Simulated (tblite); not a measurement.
# Run report: C5H11ClO2Si, geometry relaxation

The run: geometry relaxation of C5H11ClO2Si. Method and program: GFN2-xTB geometry optimisation, gas phase (tblite 0.8.0).

It belongs to a series of runs on one base structure; here: H on Si replaced by COCH3.

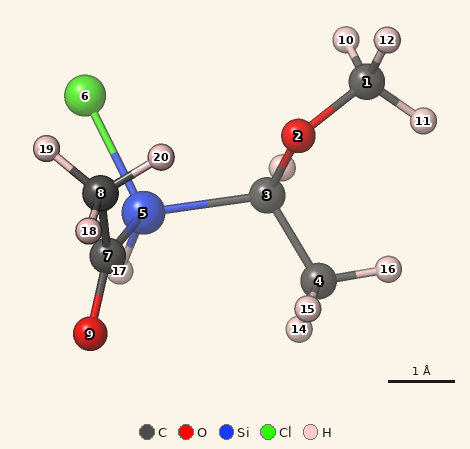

Fig. 1: The input geometry (ball-and-stick view, seen at an oblique angle; atoms are numbered from 1 in the order of the input).

### Input file
```
{"job": {"kind": "relax", "xc": "GFN2-xTB", "basis": "xTB"}, "charge": 0, "multiplicity": 1}
C     -1.782700     1.819100     0.827000
O     -0.726600     1.117000     0.202500
C     -0.899000    -0.322800     0.232900
C     -1.611600    -0.715700    -1.080100
Si     0.723000    -1.309200     0.522400
Cl     1.454400    -0.802300     2.370800
C      1.974700    -0.893700    -0.837900
C      2.725800     0.406900    -0.756400
O      2.137000    -1.729100    -1.722500
H     -1.860900     1.562200     1.893500
H     -2.743100     1.607100     0.326200
H     -1.588700     2.889100     0.745200
H     -1.556600    -0.591000     1.086300
H     -1.794600    -1.802000    -1.118200
H     -1.016900    -0.431100    -1.944300
H     -2.574100    -0.205800    -1.159200
H      0.399400    -2.757900     0.600400
H      3.281400     0.540800    -1.687700
H      3.423600     0.388000     0.080800
H      2.030600     1.241200    -0.646000
```

The first line tells a small driver script what to run in tblite; the rest is the geometry in Å.

Hardware: 1 CPU thread, shared host.

Launch command:
```bash
OMP_NUM_THREADS=1 python <driver script> task.json out
```

### Output
```
step      E/eV     max force
  0    -836.08289    1.243
  1    -836.13255    1.345
  2    -836.16787    0.362
  3    -836.18410    0.286
  4    -836.19637    0.276
  5    -836.20521    0.240
  6    -836.21389    0.246
  7    -836.22177    0.213
  8    -836.22766    0.147
  9    -836.23122    0.128
 10    -836.23381    0.123
 11    -836.23637    0.128
 12    -836.23931    0.137
 13    -836.24227    0.134
 14    -836.24473    0.124
 15    -836.24677    0.110
 16    -836.24866    0.090
 17    -836.25052    0.085
 18    -836.25222    0.082
 19    -836.25354    0.082
 20    -836.25455    0.076
 21    -836.25557    0.080
 22    -836.25676    0.081
 23    -836.25794    0.072
 24    -836.25887    0.066
 25    -836.25960    0.058
 26    -836.26042    0.083
 27    -836.26156    0.094
 28    -836.26295    0.091
 29    -836.26440    0.076
 30    -836.26581    0.085
 31    -836.26722    0.097
 32    -836.26857    0.100
 33    -836.26967    0.068
 34    -836.27051    0.076
 35    -836.27128    0.079
 36    -836.27216    0.080
 37    -836.27312    0.079
 38    -836.27409    0.076
 39    -836.27502    0.080
 40    -836.27594    0.071
 41    -836.27680    0.073
 42    -836.27748    0.049
 43    -836.27797    0.049
 44    -836.27842    0.046
 45    -836.27892    0.053
 46    -836.27947    0.065
 47    -836.28004    0.073
 48    -836.28063    0.063
 49    -836.28120    0.050
 50    -836.28172    0.055
 51    -836.28221    0.054
 52    -836.28277    0.069
 53    -836.28344    0.066
 54    -836.28409    0.096
 55    -836.28464    0.042
 56    -836.28500    0.038
 57    -836.28528    0.044
 58    -836.28559    0.042
 59    -836.28594    0.051
 60    -836.28627    0.050
 61    -836.28664    0.043
 62    -836.28703    0.046
 63    -836.28738    0.040
 64    -836.28762    0.028
 65    -836.28777    0.031
 66    -836.28791    0.030
 67    -836.28808    0.033
 68    -836.28829    0.030
 69    -836.28851    0.031
 70    -836.28874    0.035
 71    -836.28901    0.045
 72    -836.28935    0.055
 73    -836.28977    0.059
 74    -836.29025    0.065
 75    -836.29076    0.069
 76    -836.29125    0.072
 77    -836.29176    0.069
 78    -836.29229    0.053
 79    -836.29277    0.052
 80    -836.29305    0.045
 81    -836.29322    0.029
 82    -836.29332    0.023
 83    -836.29342    0.030
 84    -836.29353    0.036
 85    -836.29365    0.034
 86    -836.29379    0.030
 87    -836.29394    0.031
 88    -836.29409    0.032
 89    -836.29421    0.034
 90    -836.29430    0.023
 91    -836.29436    0.018
 92    -836.29440    0.015
 93    -836.29444    0.016
 94    -836.29447    0.018
 95    -836.29453    0.019
 96    -836.29461    0.025
 97    -836.29470    0.029
 98    -836.29481    0.030
 99    -836.29490    0.023
100    -836.29499    0.019
101    -836.29506    0.018
102    -836.29512    0.017
103    -836.29516    0.015
104    -836.29522    0.020
105    -836.29529    0.023
106    -836.29537    0.018
107    -836.29542    0.016
108    -836.29548    0.019
109    -836.29555    0.021
110    -836.29563    0.026
111    -836.29570    0.019
112    -836.29574    0.014
113    -836.29576    0.014
114    -836.29580    0.019
115    -836.29585    0.018
116    -836.29589    0.014
117    -836.29593    0.013
118    -836.29596    0.015
119    -836.29600    0.023
120    -836.29606    0.024
121    -836.29611    0.017
122    -836.29615    0.013
123    -836.29618    0.018
124    -836.29622    0.021
125    -836.29625    0.017
126    -836.29628    0.011
127    -836.29630    0.011
128    -836.29632    0.011
129    -836.29635    0.011
130    -836.29637    0.009
```

### Trajectory as extended XYZ (Å, eV, eV/Å), 5 of the 131 frames kept, from step=0 to step=130
```
20
Properties=species:S:1:pos:R:3:forces:R:3 step=0 energy=-836.08289
C    -1.7827    1.8191    0.8270   -0.0790  -0.1730  -0.1760
O    -0.7266    1.1170    0.2025    0.1190  -0.4410   0.5950
C    -0.8990   -0.3228    0.2329   -0.7910   0.3930  -0.4740
C    -1.6116   -0.7157   -1.0801   -0.1400  -0.5220   0.2360
Si    0.7230   -1.3092    0.5224   -0.2890  -0.0830   0.9350
Cl    1.4544   -0.8023    2.3708   -0.0960  -0.0390  -0.3820
C     1.9747   -0.8937   -0.8379    0.4730  -0.8110  -0.7020
C     2.7258    0.4069   -0.7564    0.0320  -0.1090  -0.7000
O     2.1370   -1.7291   -1.7225    0.0060   1.0590   0.6500
H    -1.8609    1.5622    1.8935    0.0040  -0.0390  -0.1410
H    -2.7431    1.6071    0.3262    0.1650   0.0220   0.1820
H    -1.5887    2.8891    0.7452    0.1910  -0.1180  -0.1040
H    -1.5566   -0.5910    1.0863    0.0760   0.2020  -0.2690
H    -1.7946   -1.8020   -1.1182    0.1110   0.4530   0.0430
H    -1.0169   -0.4311   -1.9443    0.0910  -0.0240   0.1030
H    -2.5741   -0.2058   -1.1592    0.1040  -0.0620   0.0570
H     0.3994   -2.7579    0.6004    0.1180   0.4310  -0.1640
H     3.2814    0.5408   -1.6877    0.0950   0.0530   0.1200
H     3.4236    0.3880    0.0808   -0.2010  -0.0100  -0.0080
H     2.0306    1.2412   -0.6460    0.0130  -0.1830   0.1990
20
Properties=species:S:1:pos:R:3:forces:R:3 step=32 energy=-836.26857
C    -1.6762    1.8032    0.8100    0.0100  -0.0030   0.0160
O    -0.6541    0.9604    0.3398    0.0370   0.0540   0.0400
C    -0.9886   -0.4264    0.2651   -0.0370   0.0870  -0.0320
C    -1.6439   -0.7558   -1.0716   -0.0010  -0.0170  -0.0500
Si    0.6948   -1.3051    0.5683    0.0380  -0.0010   0.0080
Cl    1.4265   -0.6523    2.3286    0.0030   0.0030   0.0000
C     1.9258   -0.8634   -0.8598    0.0100   0.0390  -0.0070
C     2.6748    0.4331   -0.7623   -0.0220   0.0080   0.0170
O     2.0503   -1.6196   -1.7952   -0.0350  -0.0270  -0.0080
H    -1.9038    1.5966    1.8635   -0.0150  -0.0380  -0.0180
H    -2.5960    1.7051    0.2221    0.0550  -0.0030   0.0030
H    -1.3033    2.8236    0.7241    0.0060  -0.0380  -0.0200
H    -1.6915   -0.6752    1.0735    0.0220   0.0180   0.0430
H    -1.8451   -1.8199   -1.1415   -0.0170  -0.0340   0.0220
H    -0.9773   -0.4738   -1.8817    0.0070  -0.0070  -0.0450
H    -2.5802   -0.2122   -1.1913    0.0090  -0.0270   0.0060
H     0.5405   -2.7557    0.5972   -0.0320  -0.0390  -0.0120
H     3.2804    0.6092   -1.6509   -0.0460  -0.0130   0.0570
H     3.3108    0.4039    0.1217   -0.0130   0.0220  -0.0220
H     1.9509    1.2349   -0.6239    0.0220   0.0170   0.0020
20
Properties=species:S:1:pos:R:3:forces:R:3 step=65 energy=-836.28777
C    -1.5675    1.8253    0.7419    0.0060  -0.0050  -0.0060
O    -0.5721    0.9283    0.3219    0.0000  -0.0140  -0.0090
C    -0.9633   -0.4440    0.2795   -0.0140  -0.0120   0.0010
C    -1.6283   -0.8265   -1.0401   -0.0040   0.0070  -0.0040
Si    0.6997   -1.3566    0.5867    0.0160  -0.0110  -0.0020
Cl    1.4500   -0.7606    2.3576    0.0010  -0.0010   0.0010
C     1.8478   -0.8092   -0.8674    0.0160   0.0100   0.0080
C     2.5733    0.4942   -0.7167    0.0030   0.0010  -0.0040
O     1.9028   -1.4805   -1.8724    0.0050  -0.0050   0.0020
H    -1.9489    1.5520    1.7333   -0.0120  -0.0030  -0.0040
H    -2.4050    1.8680    0.0375    0.0010  -0.0150  -0.0090
H    -1.0963    2.8051    0.7981    0.0020   0.0060  -0.0110
H    -1.6669   -0.6409    1.1017   -0.0110   0.0140   0.0190
H    -1.8685   -1.8864   -1.0314   -0.0030   0.0120   0.0020
H    -0.9514   -0.6308   -1.8678   -0.0050   0.0000  -0.0060
H    -2.5463   -0.2645   -1.2029    0.0020   0.0160   0.0260
H     0.5322   -2.8059    0.5636   -0.0070  -0.0200  -0.0070
H     3.1698    0.7164   -1.5987   -0.0050   0.0130   0.0050
H     3.2071    0.4560    0.1672   -0.0040   0.0070  -0.0100
H     1.8267    1.2713   -0.5560    0.0160  -0.0010   0.0060
20
Properties=species:S:1:pos:R:3:forces:R:3 step=98 energy=-836.29481
C    -1.5316    1.8320    0.6467    0.0000  -0.0010  -0.0040
O    -0.5250    0.9003    0.3442    0.0050  -0.0060  -0.0010
C    -0.9438   -0.4623    0.3193   -0.0040  -0.0020   0.0040
C    -1.6747   -0.8325   -0.9684    0.0020  -0.0040   0.0070
Si    0.7159   -1.4060    0.5554   -0.0070   0.0050  -0.0160
Cl    1.4803   -0.9173    2.3529    0.0090   0.0010   0.0030
C     1.8653   -0.7841   -0.8703    0.0260  -0.0120   0.0090
C     2.5447    0.5385   -0.6775   -0.0020   0.0070   0.0020
O     1.9649   -1.4332   -1.8865   -0.0090   0.0060   0.0010
H    -2.0198    1.5887    1.5979    0.0010   0.0000   0.0130
H    -2.2922    1.8801   -0.1390   -0.0100   0.0050  -0.0160
H    -1.0419    2.8007    0.7290    0.0040   0.0050   0.0040
H    -1.6177   -0.6406    1.1720   -0.0010   0.0010   0.0070
H    -1.9590   -1.8803   -0.9323    0.0000  -0.0020  -0.0170
H    -1.0245   -0.6740   -1.8251   -0.0120  -0.0030  -0.0070
H    -2.5748   -0.2341   -1.0984    0.0020  -0.0100   0.0070
H     0.5357   -2.8514    0.4482   -0.0060   0.0110   0.0000
H     3.0993    0.8321   -1.5658    0.0090  -0.0120  -0.0020
H     3.2140    0.4774    0.1784    0.0010  -0.0070  -0.0010
H     1.7797    1.2768   -0.4450   -0.0080   0.0170   0.0060
20
Properties=species:S:1:pos:R:3:forces:R:3 step=130 energy=-836.29637
C    -1.5284    1.8379    0.6114   -0.0030   0.0040   0.0020
O    -0.5248    0.8956    0.3304   -0.0050   0.0050  -0.0020
C    -0.9477   -0.4654    0.3264    0.0040   0.0010   0.0020
C    -1.7124   -0.8466   -0.9383   -0.0010   0.0020   0.0000
Si    0.7168   -1.4061    0.5330    0.0040   0.0010   0.0010
Cl    1.4908   -0.9500    2.3362    0.0030   0.0010   0.0000
C     1.8766   -0.7669   -0.8765   -0.0020   0.0010  -0.0020
C     2.5698    0.5441   -0.6555    0.0040   0.0040   0.0040
O     1.9759   -1.3975   -1.9041   -0.0060  -0.0040  -0.0010
H    -2.0415    1.5978    1.5504   -0.0010  -0.0030  -0.0020
H    -2.2685    1.8986   -0.1935    0.0030  -0.0040   0.0010
H    -1.0291    2.8005    0.7104    0.0010   0.0020  -0.0030
H    -1.5992   -0.6356    1.1985   -0.0010  -0.0040   0.0000
H    -1.9438   -1.9079   -0.9171    0.0000   0.0000   0.0000
H    -1.1062   -0.6388   -1.8167   -0.0010  -0.0030   0.0010
H    -2.6457   -0.2924   -1.0182   -0.0010   0.0030  -0.0020
H     0.5313   -2.8487    0.4063    0.0010  -0.0060  -0.0020
H     3.1412    0.8401   -1.5322    0.0030  -0.0010  -0.0040
H     3.2269    0.4610    0.2077    0.0050  -0.0030   0.0070
H     1.8130    1.2911   -0.4227   -0.0050   0.0020   0.0000
```

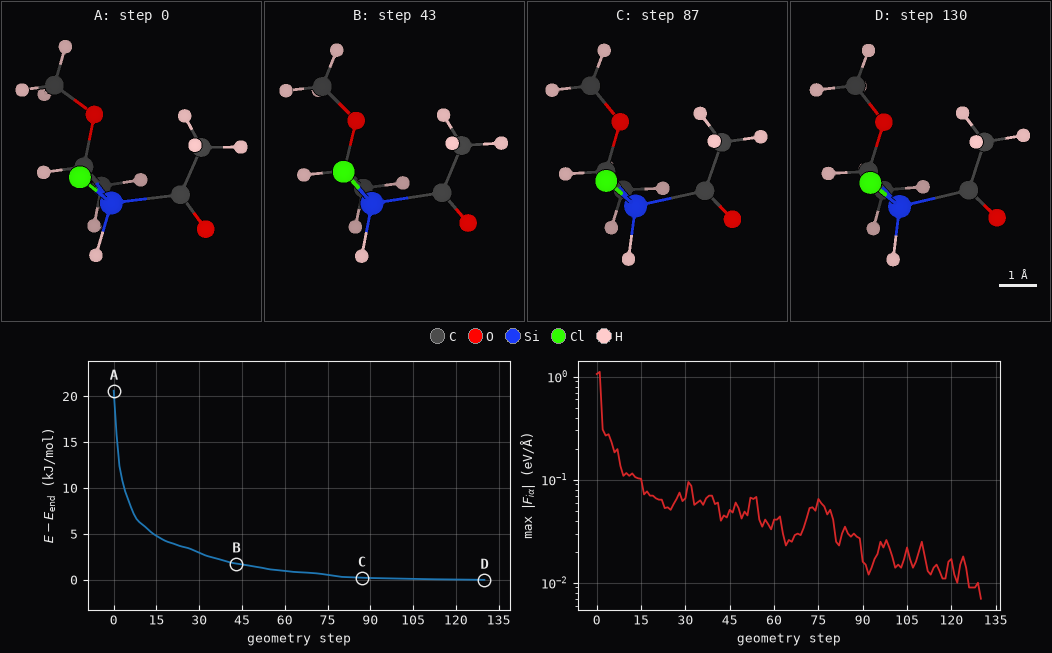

Fig. 2: Frames of the relaxation (ball-and-stick view, seen at a tilt) above the curves, on which the letters mark them (steps are counted from 0).

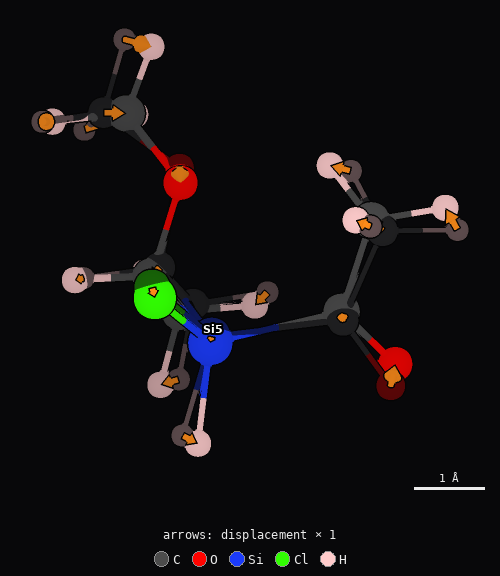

Fig. 3: Start (faint) and end (solid) with the displacements as orange arrows, at true length (ball-and-stick view, seen at a tilt). The two geometries are laid on each other by the best rigid fit. The atom that moves furthest after the best rigid fit is H11 (0.76 Å). By element the largest moves are H 0.76 Å, O 0.41 Å, C 0.33 Å, Cl 0.16 Å, Si 0.10 Å. Distances before and after: Si5–C7 1.895 → 1.934 Å, Si5–Cl6 2.051 → 2.015 Å, Si5–H17 1.486 → 1.460 Å, O2–C3 1.450 → 1.425 Å. Among the angles that change: O2–C3–Si5 114.4° → 102.1°, O2–C3–C4 106.8° → 112.9°, Si5–C3–H13 105.1° → 110.6°. The energy falls by 20.6 kJ/mol in 130 geometry steps. The largest force component goes from 1.1 to 0.007 eV/Å. (Atoms are counted from 1 in the order of the input.)

### Summary

| quantity | value |
| --- | --- |
| outcome | converged |
| total energy | −836.2964 eV |
| wall time | 1.3 s |
| peak memory | 0.18 GiB |

Hardware used: one thread of Arm Neoverse V1. The machine was shared with other jobs.
